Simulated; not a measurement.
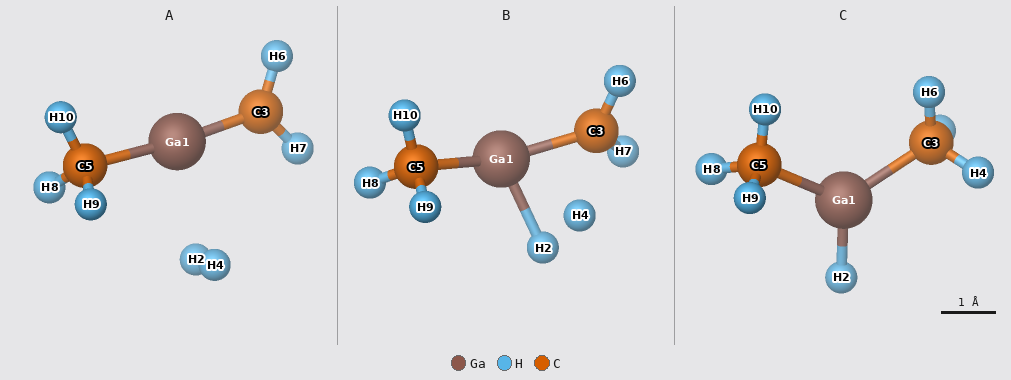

Three geometries of C₂H₇Ga: a saddle point and the two minima that it joins, in shuffled order. A ball-and-stick model, seen at a tilt. Sticks join atoms that are closer than about 1.2 times the sum of their covalent radii (a little more with hydrogen).

Stationary points at PBE0-D4/def2-TZVP, single-point energies with CCSD(T)/CBS, PBE-QIDH, wB97X-V, B97M-V, BLYP-D4, r2SCAN0-D4 (def2-TZVPP where no basis is named). The energies are electronic, without zero-point or thermal terms, and both ends are the minima reached downhill from the saddle, with any fragments still in contact. CCSD(T)/CBS stands for a frozen-core estimate: MP2 correlation extrapolated from def2-TZVPP and def2-QZVPP, CCSD(T) minus MP2 from the smaller set.

Q: Identify the saddle point and describe the reaction.

A: Frame B is the saddle point. Counted by bonded pieces, C holds C₂H₇Ga and A holds C₂H₅Ga + H₂. From C over the saddle to A, a bond forms: H2–H4 (3.31 → 0.99 → 0.76 Å). Bonds break: Ga1–H2 (1.58 → 1.85 → 2.44 Å), C3–H4 (1.09 → 1.64 → 3.01 Å). The saddle has one imaginary mode, 1257i cm⁻¹. With CCSD(T)/CBS the barrier is 307.0 kJ/mol from C and 70.8 kJ/mol from A, and A lies 236.2 kJ/mol above C.

| level | barrier from C (kJ/mol) | barrier from A (kJ/mol) | A less C (kJ/mol) |
| --- | --- | --- | --- |
| CCSD(T)/CBS | 307.0 | 70.8 | 236.2 |
| PBE-QIDH | 322.4 | 66.0 | 256.4 |
| wB97X-V | 333.1 | 75.5 | 257.6 |
| B97M-V | 305.4 | 55.0 | 250.4 |
| BLYP-D4 | 283.5 | 66.4 | 217.2 |
| r2SCAN0-D4 | 316.5 | 62.7 | 253.7 |

Against CCSD(T)/CBS, B97M-V comes closest on the barrier from C (−1.6 kJ/mol) and wB97X-V misses most (+26.1 kJ/mol).

Run times: 18 of the runs behind this (inputs of 10 atoms) took 1.1 to 65 s of wall time each (median 3.6 s), on 4 threads of Arm Neoverse V2. Among them: BLYP-D4/def2-TZVPP (3 runs), 1.1 to 1.2 s each; r2SCAN0-D4/def2-TZVPP (3 runs), 2.2 to 2.6 s each; wB97X-V/def2-TZVPP (3 runs), 4.1 to 4.4 s each; B97M-V/def2-TZVPP (3 runs), 4.8 to 5.5 s each; PBE0-D4/def2-TZVP vibrational analysis (3 runs), 60 to 65 s each. The times give a sense of scale, and aren't a controlled comparison. The hosts were shared, so the times are rough. The program was a development build.
